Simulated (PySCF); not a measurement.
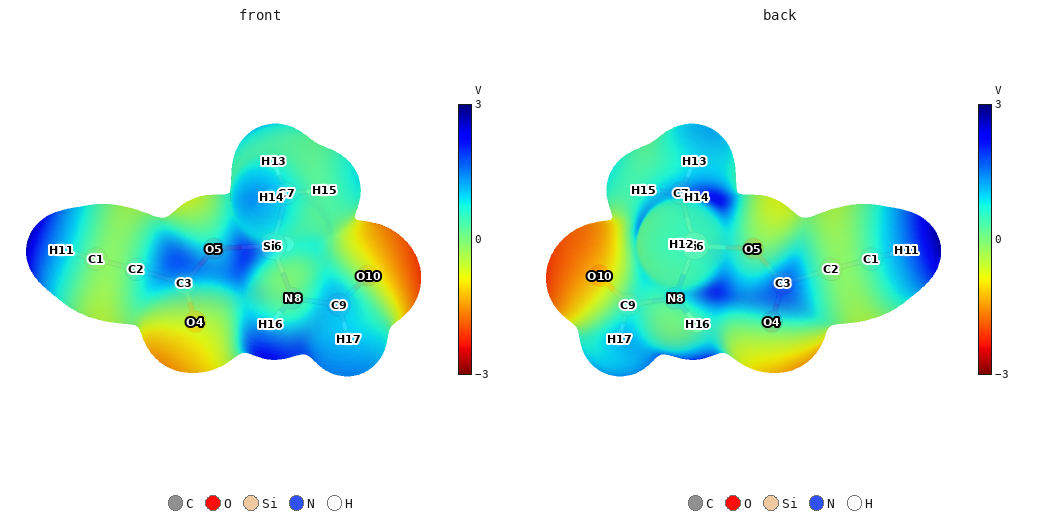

Figure 1: C5H7NO3Si. The molecular electrostatic potential painted on the density surface at 0.004 e/bohr³, seen from the front and from behind; the colour scale runs from red (negative) to blue (positive).

Geometry: GFN2-xTB.

Level of theory: PBE0/pcSseg-1, SCF density, gas phase, non-relativistic in PySCF 2.14.0.

| atom | x (Å) | y (Å) | z (Å) |
| --- | --- | --- | --- |
| C | 4.3880 | 0.0780 | 0.1621 |
| C | 3.2191 | 0.3491 | 0.1559 |
| C | 1.8212 | 0.7116 | 0.1697 |
| O | 1.4167 | 1.7534 | 0.6197 |
| O | 1.0629 | -0.2329 | -0.3581 |
| Si | -0.5814 | -0.3136 | -0.6288 |
| C | -1.1502 | -1.9262 | 0.1744 |
| N | -1.3093 | 1.0814 | 0.1379 |
| C | -2.6442 | 1.2435 | 0.0768 |
| O | -3.3748 | 0.4562 | -0.4706 |
| H | 5.4106 | -0.1647 | 0.1635 |
| H | -0.6906 | -0.1977 | -2.0777 |
| H | -0.6776 | -2.7864 | -0.2899 |
| H | -0.9192 | -1.9549 | 1.2378 |
| H | -2.2236 | -2.0325 | 0.0626 |
| H | -0.7397 | 1.7915 | 0.5791 |
| H | -3.0151 | 2.1563 | 0.5745 |

Q: Which sites attract a positive test charge, and which a negative one?

A: A positive charge is drawn to the negative regions and a negative charge to the positive ones. The most negative region (about −2.1 V) lies over O10, the most positive (about +2.6 V) over H11. O10 is a likely acceptor of a hydrogen bond.

Q: What dipole moment does the calculation give?

A: Its dipole moment is 3.13 D.

Timing: the PBE0/pcSseg-1 NMR shielding run behind this (17 atoms in its input) took 94 s on one thread of Arm Neoverse N1, with a peak memory of 0.94 GiB. The host was shared with other jobs, which can slow a run.
